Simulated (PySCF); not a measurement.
## Geometry relaxation of C$_{2}$H$_{7}$GaO

The run: geometry relaxation of C$_{2}$H$_{7}$GaO. Method and program: PBE0-D3(BJ)/def2-SVPD geometry optimisation, gas phase (PySCF 2.14.0).

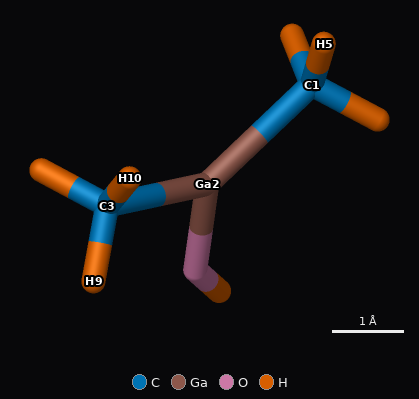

The starting structure (stick view, seen at a tilt; atoms are numbered from 1 in the order of the input). Sticks mark near contacts.

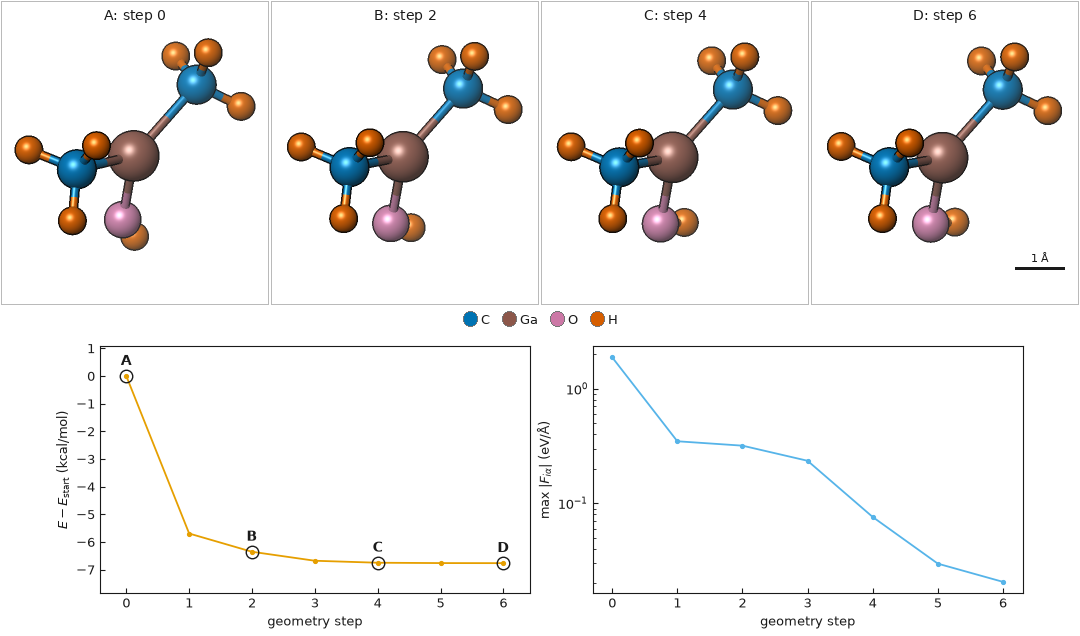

Frames of the relaxation (ball-and-stick view, seen at a tilt) above the curves, on which the letters mark them (steps are counted from 0).

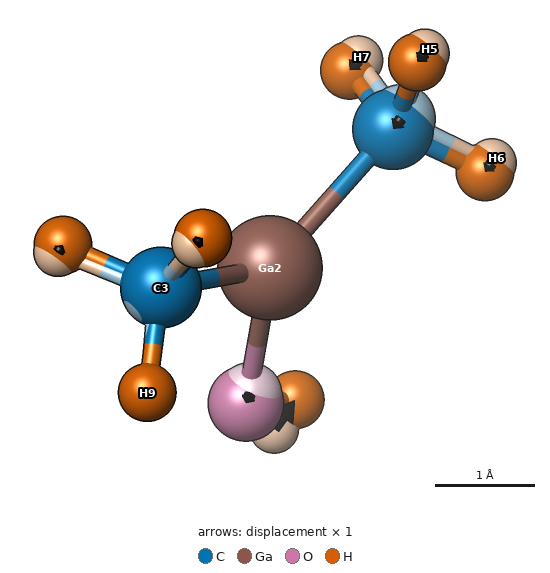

Start (faint) and end (solid) with the displacements as black arrows, at true length (ball-and-stick view, seen at a tilt). The two geometries are laid on each other by the best rigid fit. After 6 geometry steps the energy has fallen by 6.76 kcal/mol. Largest force component: 1.9 eV/Å at the start, 0.021 eV/Å at the end. The largest move after the best rigid fit is that of H11, 0.36 Å. By element the largest moves are H 0.36 Å, C 0.13 Å, O 0.11 Å, Ga 0.05 Å. Among the contacts that change: C1–Ga2 2.051 → 1.963 Å, Ga2–C3 2.034 → 1.954 Å, Ga2–O4 1.733 → 1.812 Å, C1–H5 1.089 → 1.099 Å. Among the angles that change: Ga2–O4–H11 144.0° → 116.3°, C3–Ga2–O4 109.0° → 111.4°. (Atoms are counted from 1 in the order of the input.)

These pictures come from the run below.

## The input
```
{"job": {"xc": "PBE0", "basis": "def2-SVPD", "d3": "d3bj", "grid": 2, "kind": "geom"}, "charge": 0, "multiplicity": 1}
C      1.061088    -0.434876     1.552777
Ga     0.115458    -0.093817    -0.234607
C     -1.646189     0.792714    -0.734360
O      0.914780    -0.616199    -1.680283
H      0.399332    -0.274310     2.402115
H      1.429340    -1.462523     1.579800
H      1.918678     0.233713     1.651217
H     -1.481563     1.848248    -0.956183
H     -2.037201     0.310515    -1.630928
H     -2.379167     0.719896     0.069329
H      1.705444    -1.023360    -2.018877
```

The first line tells a small driver script what to run in PySCF; the rest is the geometry in Å.

Run as:
```bash
OMP_NUM_THREADS=1 python <driver script> task.json out
```

## Output
```
step   0  E = -2079.75364688  max force = 0.036563
step   1  E = -2079.76271680  max force = 0.006765
step   2  E = -2079.76376835  max force = 0.006193
step   3  E = -2079.76428572  max force = 0.004569
step   4  E = -2079.76440020  max force = 0.001477
step   5  E = -2079.76441982  max force = 0.000577
step   6  E = -2079.76442387  max force = 0.000400
optimisation converged
```

## Trajectory as extended XYZ (Å, eV, eV/Å), 7 frames, from step=0 to step=6
```
11
Properties=species:S:1:pos:R:3:forces:R:3 step=0 energy=-56592.97931
C     1.0611   -0.4349    1.5528   -0.6559   0.2083  -1.0947
Ga    0.1155   -0.0938   -0.2346   -0.7893   0.6086   1.8802
C    -1.6462    0.7927   -0.7344    1.0268  -0.5868   0.4516
O     0.9148   -0.6162   -1.6803    0.3030  -0.2928  -1.7578
H     0.3993   -0.2743    2.4021   -0.2225   0.0601   0.2520
H     1.4293   -1.4625    1.5798    0.0831  -0.2491  -0.0379
H     1.9187    0.2337    1.6512    0.2185   0.1906  -0.0281
H    -1.4816    1.8482   -0.9562    0.0913   0.2884  -0.0554
H    -2.0372    0.3105   -1.6309   -0.0586  -0.1408  -0.2317
H    -2.3792    0.7199    0.0693   -0.1999  -0.0107   0.2105
H     1.7054   -1.0234   -2.0189    0.2035  -0.0757   0.4114
11
Properties=species:S:1:pos:R:3:forces:R:3 step=1 energy=-56593.22612
C     1.0018   -0.4119    1.4758   -0.0662  -0.0126  -0.2729
Ga    0.1143   -0.0975   -0.2682    0.1495  -0.0353   0.1212
C    -1.6052    0.7743   -0.6696    0.1991  -0.1658  -0.0117
O     0.9363   -0.6376   -1.7895   -0.3479   0.1704  -0.1619
H     0.3238   -0.2430    2.3230   -0.0284   0.0158  -0.0077
H     1.3800   -1.4438    1.5290    0.0158   0.0117   0.0079
H     1.8644    0.2631    1.5869    0.0036  -0.0036  -0.0083
H    -1.4458    1.8427   -0.8799    0.0078   0.0015  -0.0056
H    -2.0378    0.3147   -1.5696   -0.0194   0.0361  -0.0054
H    -2.3219    0.6933    0.1594    0.0193  -0.0028   0.0048
H     1.7900   -1.0543   -1.8973    0.0669  -0.0155   0.3397
11
Properties=species:S:1:pos:R:3:forces:R:3 step=2 energy=-56593.25473
C     1.0047   -0.4155    1.4537    0.0042  -0.0157  -0.0070
Ga    0.1016   -0.0894   -0.2551    0.0573  -0.0203   0.0588
C    -1.6002    0.7694   -0.6739   -0.0067  -0.0347   0.0095
O     0.9170   -0.6240   -1.7698   -0.1085   0.0392  -0.3185
H     0.3353   -0.2500    2.3089    0.0163   0.0000   0.0153
H     1.3853   -1.4468    1.4966    0.0067   0.0060   0.0146
H     1.8685    0.2592    1.5567    0.0030  -0.0008   0.0104
H    -1.4379    1.8375   -0.8839   -0.0093   0.0095   0.0018
H    -2.0287    0.3129   -1.5773   -0.0051   0.0173   0.0011
H    -2.3215    0.6901    0.1510   -0.0201   0.0208  -0.0076
H     1.7759   -1.0434   -1.8070    0.0621  -0.0212   0.2215
11
Properties=species:S:1:pos:R:3:forces:R:3 step=3 energy=-56593.26881
C     1.0126   -0.4213    1.4378    0.0209   0.0026   0.0586
Ga    0.0939   -0.0869   -0.2580   -0.0795   0.0285   0.0664
C    -1.6063    0.7693   -0.6801   -0.0539   0.0313   0.0442
O     0.9117   -0.6180   -1.7712    0.0701  -0.0462  -0.2350
H     0.3545   -0.2594    2.3028    0.0155  -0.0057   0.0076
H     1.3974   -1.4511    1.4761   -0.0027  -0.0071   0.0041
H     1.8769    0.2536    1.5361    0.0013   0.0058   0.0039
H    -1.4431    1.8385   -0.8864   -0.0011   0.0071   0.0043
H    -2.0345    0.3209   -1.5873    0.0067  -0.0088  -0.0037
H    -2.3336    0.6932    0.1401   -0.0162   0.0106  -0.0084
H     1.7705   -1.0388   -1.7099    0.0389  -0.0183   0.0581
11
Properties=species:S:1:pos:R:3:forces:R:3 step=4 energy=-56593.27192
C     1.0128   -0.4220    1.4314    0.0241   0.0004   0.0266
Ga    0.0929   -0.0893   -0.2677   -0.0759   0.0254   0.0224
C    -1.6110    0.7708   -0.6783   -0.0266   0.0269   0.0215
O     0.9218   -0.6222   -1.7821    0.0659  -0.0338  -0.0580
H     0.3568   -0.2601    2.2979    0.0019  -0.0028  -0.0014
H     1.3991   -1.4513    1.4716   -0.0020  -0.0034   0.0011
H     1.8764    0.2542    1.5288   -0.0006   0.0017  -0.0012
H    -1.4470    1.8410   -0.8802    0.0027  -0.0004   0.0011
H    -2.0416    0.3274   -1.5869    0.0013  -0.0043  -0.0033
H    -2.3383    0.6941    0.1419    0.0007  -0.0044  -0.0028
H     1.7780   -1.0426   -1.6764    0.0085  -0.0053  -0.0060
11
Properties=species:S:1:pos:R:3:forces:R:3 step=5 energy=-56593.27246
C     1.0121   -0.4217    1.4298    0.0117  -0.0009   0.0001
Ga    0.0916   -0.0906   -0.2720   -0.0297   0.0072  -0.0056
C    -1.6139    0.7723   -0.6770   -0.0014   0.0083   0.0007
O     0.9299   -0.6259   -1.7852    0.0234  -0.0089   0.0115
H     0.3560   -0.2594    2.2959   -0.0015  -0.0005  -0.0001
H     1.3986   -1.4510    1.4713   -0.0016   0.0004  -0.0010
H     1.8754    0.2552    1.5265   -0.0016   0.0002  -0.0024
H    -1.4492    1.8428   -0.8762    0.0020  -0.0020   0.0014
H    -2.0460    0.3313   -1.5863   -0.0012   0.0014  -0.0001
H    -2.3398    0.6932    0.1440    0.0041  -0.0068   0.0014
H     1.7853   -1.0462   -1.6708   -0.0043   0.0016  -0.0058
11
Properties=species:S:1:pos:R:3:forces:R:3 step=6 energy=-56593.27257
C     1.0116   -0.4215    1.4285    0.0018   0.0002  -0.0032
Ga    0.0901   -0.0909   -0.2733   -0.0053  -0.0012  -0.0125
C    -1.6152    0.7729   -0.6772    0.0037   0.0004  -0.0053
O     0.9340   -0.6274   -1.7840    0.0024   0.0013   0.0206
H     0.3559   -0.2590    2.2950    0.0002  -0.0002   0.0009
H     1.3981   -1.4508    1.4701   -0.0007   0.0004  -0.0013
H     1.8747    0.2556    1.5240   -0.0007   0.0002  -0.0016
H    -1.4501    1.8438   -0.8738    0.0003  -0.0006   0.0023
H    -2.0479    0.3338   -1.5871   -0.0014   0.0026   0.0005
H    -2.3402    0.6913    0.1444    0.0022  -0.0042   0.0018
H     1.7890   -1.0478   -1.6665   -0.0025   0.0012  -0.0020
```

## Key numbers

| quantity | value |
| --- | --- |
| outcome | converged |
| total energy | −2079.764424 hartree |
| dipole moment | 1.96 D |
| point group | C1 |
| hardware | 1 CPU thread, shared host |
| wall time | 2.3 min |
| peak memory | 0.63 GiB |

Hardware: one thread of Intel Xeon Platinum 8259CL. The machine was shared with other jobs.
